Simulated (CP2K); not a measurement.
# Formaldoxime: bond lengths and angles

Formaldoxime (CH₃NO), its geometry optimised with PBE in CP2K. Hydrogen atoms carry no label.

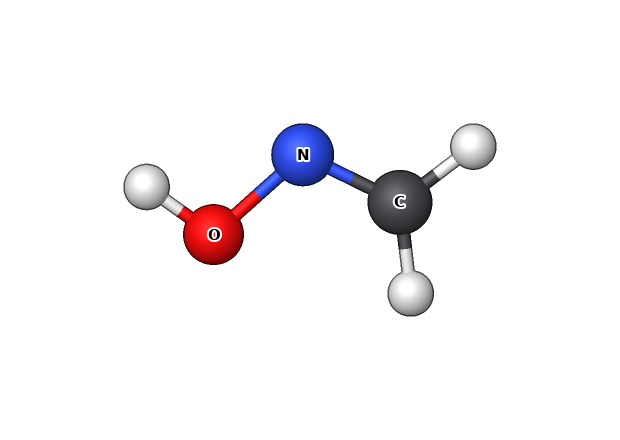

Among the bonds without hydrogen the shortest is a C–N bond with 1.279 Å, the longest an N–O bond with 1.416 Å.

| bond | length (Å) |
| --- | --- |
| C–N | 1.279 |
| N–O | 1.416 |

| angle | degrees |
| --- | --- |
| C–N–O | 111.3 |

Measured cost: 1.7 min on 2 threads of Arm Neoverse V1, shared host (CP2K, relaxation, PBE, CH3NO, 6 atoms, basis TZV2P-MOLOPT).
